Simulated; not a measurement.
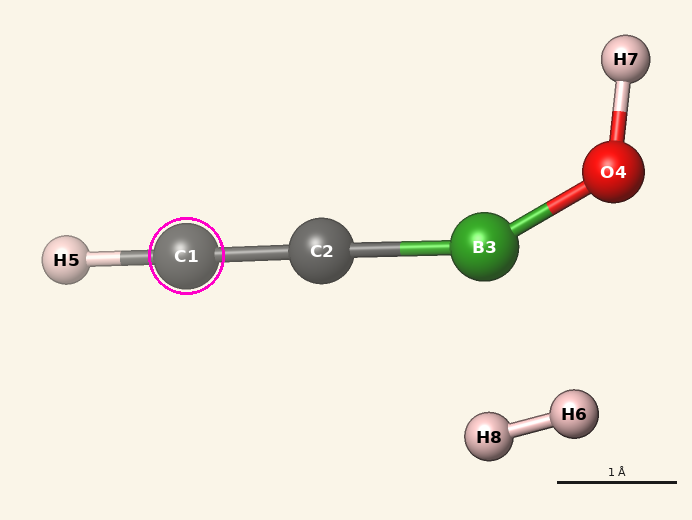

Orthographic view. Distant atoms are faded towards the background colour. The species has charge +1 and is a spin singlet. The geometry was computed by an optimisation with PBE0-D4/def2-TZVP. No frequency run is at hand to confirm it as a minimum.

> Which atoms are bonded to the circled atom?

The circled atom is C1; it is bonded to C2, H5.

> Which two atoms are farthest apart in space?

H5 and H7, 5.18 Å.

> What is the shortest path along bonds from the circled atom to O4?

C1–C2–B3–O4, 3 bonds; through space the two are 3.84 Å apart.

The PBE0-D4/def2-TZVP run behind this (8 atoms in its input) took 26 s on 2 threads of Intel Xeon 6975P-C. The host was shared, and the program was a development build.
